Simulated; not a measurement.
## CH$_{4}$ClFMg: molecular dynamics (part 1 of 3)

- system: CH$_{4}$ClFMg
- method: RKS r2SCANh/6-31G*

It belongs to a series of runs on one base structure; here: dynamics from the highest image of the converged band.

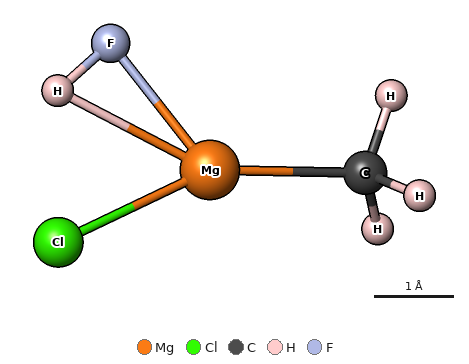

Figure 1. The input geometry (ball-and-stick view, seen at a tilt). Sticks mark near contacts.

## Input
```yaml
crystal:
  periodic: [false, false, false]
  atoms:
    - { symbol: Mg, position_ang: [-0.014946, 0.529549, 0.216909] }
    - { symbol: Cl, position_ang: [0.01974, 2.616871, 1.215278] }
    - { symbol: C, position_ang: [0.474073, -1.476534, 0.056492] }
    - { symbol: H, position_ang: [-1.015274, 2.362602, -0.483477] }
    - { symbol: F, position_ang: [-1.17744, 1.595913, -1.078625] }
    - { symbol: H, position_ang: [0.101695, -2.062762, 0.905183] }
    - { symbol: H, position_ang: [1.558179, -1.636936, 0.018166] }
    - { symbol: H, position_ang: [0.054073, -1.928803, -0.849925] }
basis:
  gaussian: { orbitals: "6-31G*" }
hamiltonian:
  xc: r2scanh
md:
  timestep: 0.5
  n_steps: 200
  ensemble: nve
  temperature: 100.0
  initial_velocities: maxwell_boltzmann
  seed: 5818
```

Machine: 2 threads of Intel Xeon (Sapphire Rapids), 16 GiB of memory available, shared host.

Launch command:
```bash
dft run input.yaml --threads 2 --pin off --max-ram 3072MiB --backend cpu --events-out ev --progress --plain --runs-dir out
```

## The program's output
```
Engine: dft, x86_64-unknown-linux-gnu
Functional definition: r2SCANh
  parameter a = 0.1
  parameter k0 = 0.174
  parameter k1 = 0.065
  parameter a1 = 4.9479
  exchange = (1 - a)*r2scan_x(k0 = k0, k1 = k1, a1 = a1) + a*exact_x
  correlation = r2scan_c
776 factors; integrals over basis functions are off by at most 4.4e-4 eV
mean field evaluation 1: about -21777.5171 eV, gradient 5.3e1 eV
mean field evaluation 2: about -21770.6848 eV, gradient 6.8e1 eV
mean field evaluation 4: about -21784.0143 eV, gradient 3.3e0 eV
mean field evaluation 8: about -21784.0518 eV, gradient 1.4e-1 eV
mean field -21784.05183314 eV, -800.5491391071 hartree, gradient 3.5e-5 eV, S^2 0.000000; 0 other end points of the search recorded, 0 dependent functions left out
the calculation of the forces begins
reference -21784.05184912 eV, -800.5491396945 hartree; 24, 24 occupied and 52, 52 virtual orbitals, 776 factors
md step     0: t =     0.00 fs  T =   100.0 K  F+E_penalty+E_count = -21784.05183314 eV  E_kin = 0.077556 eV  conserved = -21783.97427714 eV  (25 SCF iters)
these checks for a lower state are left out or cut short: starts, cluster_reference, orbital_swaps, neighbouring_geometries, increment
776 factors; integrals over basis functions are off by at most 4.3e-4 eV
mean field evaluation 16: about -21784.0392 eV, gradient 4.9e-1 eV
mean field -21784.05046391 eV, -800.5490887890 hartree, gradient 8.3e-6 eV, S^2 0.000000; 0 other end points of the search recorded, 0 dependent functions left out
the calculation of the forces begins
reference -21784.05047989 eV, -800.5490893763 hartree; 24, 24 occupied and 52, 52 virtual orbitals, 776 factors
md step     1: t =     0.50 fs  T =    98.3 K  F+E_penalty+E_count = -21784.05046391 eV  E_kin = 0.076206 eV  conserved = -21783.97425799 eV  (29 SCF iters)
[... from here on the SCF iterations and repeated set-up lines of each step are left out, up to the last step ...]
md step     2: t =     1.00 fs  T =    93.4 K  F+E_penalty+E_count = -21784.04664446 eV  E_kin = 0.072442 eV  conserved = -21783.97420264 eV  (23 SCF iters)
md step     3: t =     1.50 fs  T =    86.5 K  F+E_penalty+E_count = -21784.04124771 eV  E_kin = 0.067119 eV  conserved = -21783.97412858 eV  (23 SCF iters)
md step     4: t =     2.00 fs  T =    79.1 K  F+E_penalty+E_count = -21784.03543943 eV  E_kin = 0.061381 eV  conserved = -21783.97405876 eV  (23 SCF iters)
md step     5: t =     2.50 fs  T =    72.6 K  F+E_penalty+E_count = -21784.03032025 eV  E_kin = 0.056307 eV  conserved = -21783.97401358 eV  (22 SCF iters)
md step     6: t =     3.00 fs  T =    67.8 K  F+E_penalty+E_count = -21784.02660421 eV  E_kin = 0.052600 eV  conserved = -21783.97400449 eV  (23 SCF iters)
md step     7: t =     3.50 fs  T =    65.0 K  F+E_penalty+E_count = -21784.02443914 eV  E_kin = 0.050409 eV  conserved = -21783.97403031 eV  (23 SCF iters)
md step     8: t =     4.00 fs  T =    63.6 K  F+E_penalty+E_count = -21784.02342377 eV  E_kin = 0.049345 eV  conserved = -21783.97407848 eV  (23 SCF iters)
md step     9: t =     4.50 fs  T =    62.8 K  F+E_penalty+E_count = -21784.02280301 eV  E_kin = 0.048673 eV  conserved = -21783.97413005 eV  (23 SCF iters)
md step    10: t =     5.00 fs  T =    61.4 K  F+E_penalty+E_count = -21784.02176519 eV  E_kin = 0.047599 eV  conserved = -21783.97416611 eV  (23 SCF iters)
md step    11: t =     5.50 fs  T =    58.8 K  F+E_penalty+E_count = -21784.01974056 eV  E_kin = 0.045567 eV  conserved = -21783.97417343 eV  (23 SCF iters)
md step    12: t =     6.00 fs  T =    54.8 K  F+E_penalty+E_count = -21784.01661067 eV  E_kin = 0.042462 eV  conserved = -21783.97414826 eV  (23 SCF iters)
md step    13: t =     6.50 fs  T =    49.9 K  F+E_penalty+E_count = -21784.01276892 eV  E_kin = 0.038672 eV  conserved = -21783.97409729 eV  (21 SCF iters)
md step    14: t =     7.00 fs  T =    45.1 K  F+E_penalty+E_count = -21784.00901294 eV  E_kin = 0.034976 eV  conserved = -21783.97403668 eV  (22 SCF iters)
md step    15: t =     7.50 fs  T =    41.7 K  F+E_penalty+E_count = -21784.00629013 eV  E_kin = 0.032303 eV  conserved = -21783.97398735 eV  (21 SCF iters)
md step    16: t =     8.00 fs  T =    40.5 K  F+E_penalty+E_count = -21784.00536815 eV  E_kin = 0.031400 eV  conserved = -21783.97396863 eV  (22 SCF iters)
md step    17: t =     8.50 fs  T =    42.0 K  F+E_penalty+E_count = -21784.00653695 eV  E_kin = 0.032547 eV  conserved = -21783.97398994 eV  (21 SCF iters)
md step    18: t =     9.00 fs  T =    45.7 K  F+E_penalty+E_count = -21784.00946006 eV  E_kin = 0.035413 eV  conserved = -21783.97404715 eV  (21 SCF iters)
md step    19: t =     9.50 fs  T =    50.4 K  F+E_penalty+E_count = -21784.01324162 eV  E_kin = 0.039119 eV  conserved = -21783.97412282 eV  (22 SCF iters)
md step    20: t =    10.00 fs  T =    54.8 K  F+E_penalty+E_count = -21784.01669669 eV  E_kin = 0.042504 eV  conserved = -21783.97419287 eV  (22 SCF iters)
md step    21: t =    10.50 fs  T =    57.4 K  F+E_penalty+E_count = -21784.01872615 eV  E_kin = 0.044491 eV  conserved = -21783.97423533 eV  (26 SCF iters)
md step    22: t =    11.00 fs  T =    57.3 K  F+E_penalty+E_count = -21784.01866136 eV  E_kin = 0.044424 eV  conserved = -21783.97423758 eV  (22 SCF iters)
md step    23: t =    11.50 fs  T =    54.5 K  F+E_penalty+E_count = -21784.01646239 eV  E_kin = 0.042262 eV  conserved = -21783.97420022 eV  (22 SCF iters)
md step    24: t =    12.00 fs  T =    49.7 K  F+E_penalty+E_count = -21784.01270942 eV  E_kin = 0.038573 eV  conserved = -21783.97413646 eV  (21 SCF iters)
md step    25: t =    12.50 fs  T =    44.3 K  F+E_penalty+E_count = -21784.00839654 eV  E_kin = 0.034329 eV  conserved = -21783.97406733 eV  (22 SCF iters)
md step    26: t =    13.00 fs  T =    39.4 K  F+E_penalty+E_count = -21784.00460001 eV  E_kin = 0.030584 eV  conserved = -21783.97401564 eV  (21 SCF iters)
md step    27: t =    13.50 fs  T =    36.3 K  F+E_penalty+E_count = -21784.00212809 eV  E_kin = 0.028131 eV  conserved = -21783.97399696 eV  (22 SCF iters)
md step    28: t =    14.00 fs  T =    35.1 K  F+E_penalty+E_count = -21784.00127486 eV  E_kin = 0.027260 eV  conserved = -21783.97401524 eV  (22 SCF iters)
md step    29: t =    14.50 fs  T =    35.7 K  F+E_penalty+E_count = -21784.00175780 eV  E_kin = 0.027696 eV  conserved = -21783.97406144 eV  (22 SCF iters)
md step    30: t =    15.00 fs  T =    37.1 K  F+E_penalty+E_count = -21784.00285800 eV  E_kin = 0.028741 eV  conserved = -21783.97411710 eV  (22 SCF iters)
md step    31: t =    15.50 fs  T =    38.1 K  F+E_penalty+E_count = -21784.00370823 eV  E_kin = 0.029547 eV  conserved = -21783.97416099 eV  (22 SCF iters)
md step    32: t =    16.00 fs  T =    38.0 K  F+E_penalty+E_count = -21784.00362452 eV  E_kin = 0.029448 eV  conserved = -21783.97417638 eV  (23 SCF iters)
md step    33: t =    16.50 fs  T =    36.4 K  F+E_penalty+E_count = -21784.00236825 eV  E_kin = 0.028212 eV  conserved = -21783.97415651 eV  (23 SCF iters)
md step    34: t =    17.00 fs  T =    33.7 K  F+E_penalty+E_count = -21784.00025165 eV  E_kin = 0.026145 eV  conserved = -21783.97410691 eV  (23 SCF iters)
md step    35: t =    17.50 fs  T =    31.0 K  F+E_penalty+E_count = -21783.99805045 eV  E_kin = 0.024007 eV  conserved = -21783.97404390 eV  (21 SCF iters)
md step    36: t =    18.00 fs  T =    29.3 K  F+E_penalty+E_count = -21783.99674684 eV  E_kin = 0.022757 eV  conserved = -21783.97398979 eV  (22 SCF iters)
md step    37: t =    18.50 fs  T =    29.9 K  F+E_penalty+E_count = -21783.99718280 eV  E_kin = 0.023218 eV  conserved = -21783.97396491 eV  (22 SCF iters)
md step    38: t =    19.00 fs  T =    33.2 K  F+E_penalty+E_count = -21783.99974379 eV  E_kin = 0.025764 eV  conserved = -21783.97398012 eV  (22 SCF iters)
md step    39: t =    19.50 fs  T =    38.9 K  F+E_penalty+E_count = -21784.00419013 eV  E_kin = 0.030158 eV  conserved = -21783.97403252 eV  (22 SCF iters)
md step    40: t =    20.00 fs  T =    45.9 K  F+E_penalty+E_count = -21784.00970252 eV  E_kin = 0.035596 eV  conserved = -21783.97410629 eV  (23 SCF iters)
md step    41: t =    20.50 fs  T =    52.8 K  F+E_penalty+E_count = -21784.01512783 eV  E_kin = 0.040949 eV  conserved = -21783.97417892 eV  (23 SCF iters)
md step    42: t =    21.00 fs  T =    58.2 K  F+E_penalty+E_count = -21784.01933283 eV  E_kin = 0.045104 eV  conserved = -21783.97422863 eV  (21 SCF iters)
md step    43: t =    21.50 fs  T =    61.0 K  F+E_penalty+E_count = -21784.02154388 eV  E_kin = 0.047302 eV  conserved = -21783.97424163 eV  (28 SCF iters)
md step    44: t =    22.00 fs  T =    61.0 K  F+E_penalty+E_count = -21784.02156226 eV  E_kin = 0.047346 eV  conserved = -21783.97421611 eV  (28 SCF iters)
md step    45: t =    22.50 fs  T =    58.8 K  F+E_penalty+E_count = -21784.01979405 eV  E_kin = 0.045632 eV  conserved = -21783.97416206 eV  (26 SCF iters)
md step    46: t =    23.00 fs  T =    55.4 K  F+E_penalty+E_count = -21784.01709330 eV  E_kin = 0.042995 eV  conserved = -21783.97409796 eV  (23 SCF iters)
md step    47: t =    23.50 fs  T =    52.1 K  F+E_penalty+E_count = -21784.01447132 eV  E_kin = 0.040426 eV  conserved = -21783.97404486 eV  (23 SCF iters)
md step    48: t =    24.00 fs  T =    50.0 K  F+E_penalty+E_count = -21784.01276593 eV  E_kin = 0.038746 eV  conserved = -21783.97401946 eV  (23 SCF iters)
md step    49: t =    24.50 fs  T =    49.4 K  F+E_penalty+E_count = -21784.01237933 eV  E_kin = 0.038351 eV  conserved = -21783.97402847 eV  (22 SCF iters)
md step    50: t =    25.00 fs  T =    50.4 K  F+E_penalty+E_count = -21784.01317182 eV  E_kin = 0.039105 eV  conserved = -21783.97406662 eV  (23 SCF iters)
md step    51: t =    25.50 fs  T =    52.1 K  F+E_penalty+E_count = -21784.01454329 eV  E_kin = 0.040424 eV  conserved = -21783.97411893 eV  (23 SCF iters)
md step    52: t =    26.00 fs  T =    53.5 K  F+E_penalty+E_count = -21784.01566659 eV  E_kin = 0.041500 eV  conserved = -21783.97416642 eV  (23 SCF iters)
md step    53: t =    26.50 fs  T =    53.6 K  F+E_penalty+E_count = -21784.01578583 eV  E_kin = 0.041593 eV  conserved = -21783.97419251 eV  (23 SCF iters)
md step    54: t =    27.00 fs  T =    52.0 K  F+E_penalty+E_count = -21784.01447872 eV  E_kin = 0.040291 eV  conserved = -21783.97418801 eV  (23 SCF iters)
md step    55: t =    27.50 fs  T =    48.5 K  F+E_penalty+E_count = -21784.01180362 eV  E_kin = 0.037650 eV  conserved = -21783.97415347 eV  (22 SCF iters)
md step    56: t =    28.00 fs  T =    44.1 K  F+E_penalty+E_count = -21784.00829275 eV  E_kin = 0.034194 eV  conserved = -21783.97409892 eV  (22 SCF iters)
md step    57: t =    28.50 fs  T =    39.7 K  F+E_penalty+E_count = -21784.00479641 eV  E_kin = 0.030756 eV  conserved = -21783.97404051 eV  (21 SCF iters)
md step    58: t =    29.00 fs  T =    36.4 K  F+E_penalty+E_count = -21784.00222457 eV  E_kin = 0.028228 eV  conserved = -21783.97399682 eV  (22 SCF iters)
md step    59: t =    29.50 fs  T =    35.2 K  F+E_penalty+E_count = -21784.00125699 eV  E_kin = 0.027274 eV  conserved = -21783.97398252 eV  (22 SCF iters)
md step    60: t =    30.00 fs  T =    36.2 K  F+E_penalty+E_count = -21784.00211442 eV  E_kin = 0.028111 eV  conserved = -21783.97400335 eV  (21 SCF iters)
md step    61: t =    30.50 fs  T =    39.2 K  F+E_penalty+E_count = -21784.00446972 eV  E_kin = 0.030416 eV  conserved = -21783.97405363 eV  (22 SCF iters)
md step    62: t =    31.00 fs  T =    43.1 K  F+E_penalty+E_count = -21784.00753700 eV  E_kin = 0.033419 eV  conserved = -21783.97411771 eV  (22 SCF iters)
md step    63: t =    31.50 fs  T =    46.6 K  F+E_penalty+E_count = -21784.01031455 eV  E_kin = 0.036139 eV  conserved = -21783.97417536 eV  (23 SCF iters)
md step    64: t =    32.00 fs  T =    48.6 K  F+E_penalty+E_count = -21784.01189990 eV  E_kin = 0.037691 eV  conserved = -21783.97420868 eV  (23 SCF iters)
md step    65: t =    32.50 fs  T =    48.4 K  F+E_penalty+E_count = -21784.01176997 eV  E_kin = 0.037562 eV  conserved = -21783.97420789 eV  (23 SCF iters)
md step    66: t =    33.00 fs  T =    46.1 K  F+E_penalty+E_count = -21784.00993468 eV  E_kin = 0.035760 eV  conserved = -21783.97417426 eV  (23 SCF iters)
md step    67: t =    33.50 fs  T =    42.3 K  F+E_penalty+E_count = -21784.00691734 eV  E_kin = 0.032798 eV  conserved = -21783.97411963 eV  (22 SCF iters)
md step    68: t =    34.00 fs  T =    38.0 K  F+E_penalty+E_count = -21784.00357105 eV  E_kin = 0.029509 eV  conserved = -21783.97406213 eV  (22 SCF iters)
md step    69: t =    34.50 fs  T =    34.5 K  F+E_penalty+E_count = -21784.00079490 eV  E_kin = 0.026775 eV  conserved = -21783.97402025 eV  (26 SCF iters)
md step    70: t =    35.00 fs  T =    32.5 K  F+E_penalty+E_count = -21783.99924510 eV  E_kin = 0.025239 eV  conserved = -21783.97400655 eV  (22 SCF iters)
md step    71: t =    35.50 fs  T =    32.4 K  F+E_penalty+E_count = -21783.99913864 eV  E_kin = 0.025115 eV  conserved = -21783.97402336 eV  (22 SCF iters)
md step    72: t =    36.00 fs  T =    33.7 K  F+E_penalty+E_count = -21784.00021519 eV  E_kin = 0.026152 eV  conserved = -21783.97406273 eV  (22 SCF iters)
md step    73: t =    36.50 fs  T =    35.8 K  F+E_penalty+E_count = -21784.00186237 eV  E_kin = 0.027753 eV  conserved = -21783.97410924 eV  (22 SCF iters)
md step    74: t =    37.00 fs  T =    37.7 K  F+E_penalty+E_count = -21784.00335540 eV  E_kin = 0.029210 eV  conserved = -21783.97414589 eV  (23 SCF iters)
md step    75: t =    37.50 fs  T =    38.6 K  F+E_penalty+E_count = -21784.00412413 eV  E_kin = 0.029965 eV  conserved = -21783.97415951 eV  (23 SCF iters)
md step    76: t =    38.00 fs  T =    38.4 K  F+E_penalty+E_count = -21784.00396068 eV  E_kin = 0.029816 eV  conserved = -21783.97414454 eV  (23 SCF iters)
md step    77: t =    38.50 fs  T =    37.4 K  F+E_penalty+E_count = -21784.00310571 eV  E_kin = 0.029001 eV  conserved = -21783.97410485 eV  (23 SCF iters)
md step    78: t =    39.00 fs  T =    36.3 K  F+E_penalty+E_count = -21784.00218670 eV  E_kin = 0.028134 eV  conserved = -21783.97405261 eV  (23 SCF iters)
md step    79: t =    39.50 fs  T =    36.1 K  F+E_penalty+E_count = -21784.00202325 eV  E_kin = 0.028018 eV  conserved = -21783.97400559 eV  (23 SCF iters)
md step    80: t =    40.00 fs  T =    37.9 K  F+E_penalty+E_count = -21784.00334972 eV  E_kin = 0.029368 eV  conserved = -21783.97398133 eV  (22 SCF iters)
md step    81: t =    40.50 fs  T =    42.0 K  F+E_penalty+E_count = -21784.00654173 eV  E_kin = 0.032550 eV  conserved = -21783.97399130 eV  (22 SCF iters)
md step    82: t =    41.00 fs  T =    48.2 K  F+E_penalty+E_count = -21784.01144198 eV  E_kin = 0.037407 eV  conserved = -21783.97403508 eV  (22 SCF iters)
md step    83: t =    41.50 fs  T =    55.8 K  F+E_penalty+E_count = -21784.01736331 eV  E_kin = 0.043263 eV  conserved = -21783.97410078 eV  (22 SCF iters)
md step    84: t =    42.00 fs  T =    63.3 K  F+E_penalty+E_count = -21784.02327701 eV  E_kin = 0.049109 eV  conserved = -21783.97416840 eV  (22 SCF iters)
md step    85: t =    42.50 fs  T =    69.5 K  F+E_penalty+E_count = -21784.02812589 eV  E_kin = 0.053909 eV  conserved = -21783.97421702 eV  (22 SCF iters)
md step    86: t =    43.00 fs  T =    73.4 K  F+E_penalty+E_count = -21784.03114849 eV  E_kin = 0.056916 eV  conserved = -21783.97423276 eV  (21 SCF iters)
md step    87: t =    43.50 fs  T =    74.6 K  F+E_penalty+E_count = -21784.03209808 eV  E_kin = 0.057885 eV  conserved = -21783.97421283 eV  (22 SCF iters)
md step    88: t =    44.00 fs  T =    73.7 K  F+E_penalty+E_count = -21784.03128714 eV  E_kin = 0.057121 eV  conserved = -21783.97416591 eV  (23 SCF iters)
md step    89: t =    44.50 fs  T =    71.4 K  F+E_penalty+E_count = -21784.02945034 eV  E_kin = 0.055341 eV  conserved = -21783.97410909 eV  (23 SCF iters)
```

Cost: the r2SCANh/6-31G* dynamics run behind this (8 atoms in its input) took 7.2 min on 2 threads of Intel Xeon Platinum 8488C (Sapphire Rapids). The machine was shared, and the program was a development build.
